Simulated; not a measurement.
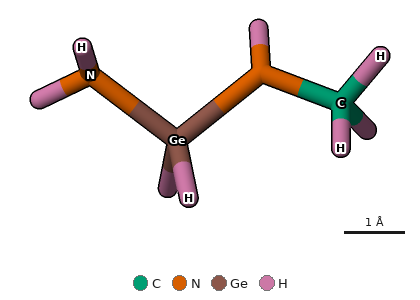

*The input geometry (stick view, seen on its broad side). Sticks mark near contacts.*

Bond lengths as drawn: C–H 1.09 to 1.10 Å, C–N 1.45 Å, Ge–H 1.55 Å, Ge–N 1.83 Å and H–N 1.01 Å.

**Run report: CH8GeN2, single-point calculation**

The run: single-point calculation of CH8GeN2, SMILES C[NH][GeH2][NH2]. Method and program: RKS TPSS/STO-3G.

The geometry comes from this level: PBE0-D4/def2-TZVP.

**Input file**
```yaml
crystal:
  periodic: [false, false, false]
  atoms:
    - {symbol: C, position_ang: [-0.506481, 1.855573, 0.406315]}
    - {symbol: N, position_ang: [-0.490807, 0.415753, 0.551066]}
    - {symbol: Ge, position_ang: [0.425555, -0.630749, -0.635449]}
    - {symbol: N, position_ang: [0.384555, -2.298388, 0.121644]}
    - {symbol: H, position_ang: [-0.828858, 2.330102, 1.338333]}
    - {symbol: H, position_ang: [-1.154202, 2.229482, -0.399947]}
    - {symbol: H, position_ang: [0.506459, 2.213939, 0.202025]}
    - {symbol: H, position_ang: [-1.394537, 0.037815, 0.796772]}
    - {symbol: H, position_ang: [1.809244, 0.048081, -0.772036]}
    - {symbol: H, position_ang: [-0.206549, -0.804210, -2.038698]}
    - {symbol: H, position_ang: [0.926407, -2.393681, 0.968727]}
    - {symbol: H, position_ang: [0.606216, -3.058715, -0.504552]}
basis:
  gaussian: {orbitals: STO-3G}
hamiltonian: {xc: {name: TPSS}}
output: {forces: true}
```

Machine: 4 threads of Intel Xeon, 15 GiB of memory available, shared host.

Launched with:
```bash
dft run in.yaml --threads 4 --pin off --events-out ev --progress --plain --max-ram 10444MiB
```

**The program's output**
```
Error: YAML parse error: error: line 18 column 19: hamiltonian.xc: no functional is named "TPSS"; the names, which are not case-sensitive, are SVWN5, SPW92, PBE, PBE0, PBEsol, revPBE, revPBE0, RPBE, rPW86-PBE, HSE06, wPBEh, LC-wPBE, HISS, HF, BLYP, B3LYP, B3LYP5, BHLYP, CAM-B3LYP, r2SCAN, r2SCANh, r2SCAN0, r2SCAN50, B97, wB97, wB97X, wB97X-V, B97M-V, wB97M-V, B2PLYP, B2GP-PLYP, PBE0-DH, PBE-QIDH
  --> <input>:18:19
   |
16 | basis:
17 |   gaussian: {orbitals: STO-3G}
18 | hamiltonian: {xc: {name: TPSS}}
   |                   ^ hamiltonian.xc: no functional is named "TPSS"; the names, which are not case-sensitive, are SVWN5, SPW92, PBE, PBE0, PBEsol, revPBE, revPBE0, RPBE, rPW86-PBE, HSE06, wPBEh, LC-wPBE, HISS, HF, BLYP, B3LYP, B3LYP5, BHLYP, CAM-B3LYP, r2SCAN, r2SCANh, r2SCAN0, r2SCAN50, B97, wB97, wB97X, wB97X-V, B97M-V, wB97M-V, B2PLYP, B2GP-PLYP, PBE0-DH, PBE-QIDH
19 | output: {forces: true}
   |
```

**What the run reported**

| quantity | value |
| --- | --- |
| outcome | refused by the program |

**Diagnosis**

A setting was made wrong on purpose: method. The program refused the input: “YAML parse error: error: line 18 column 19: hamiltonian.xc: no functional is named "TPSS" …”

Cost: the run behind this (12 atoms in its input) lasted 0.05 s of wall time on 4 threads of Intel Xeon 6975P-C. The machine was shared, and the program was a development build.
